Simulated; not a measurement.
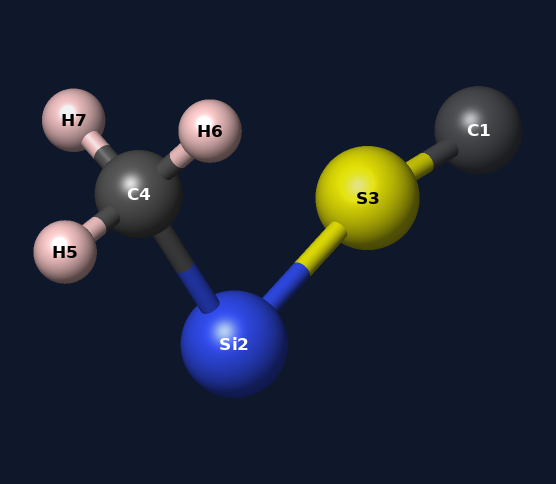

Charge −1, singlet. The computed structure is the end point of a PBE-D4/def2-SVPD optimisation. No frequency run is at hand to confirm it as a minimum.

Which atoms are bonded, and how long are the bonds?

```
  bond  length (Å)
 C1–S3       1.606
Si2–S3       2.218
Si2–C4       1.985
 C4–H5       1.113
 C4–H6       1.110
 C4–H7       1.110
```

Timing: the calculation behind this (7 atoms in its input) took 33 s on 2 threads of Arm Neoverse V2. The host was shared with other jobs. The program was a development build.
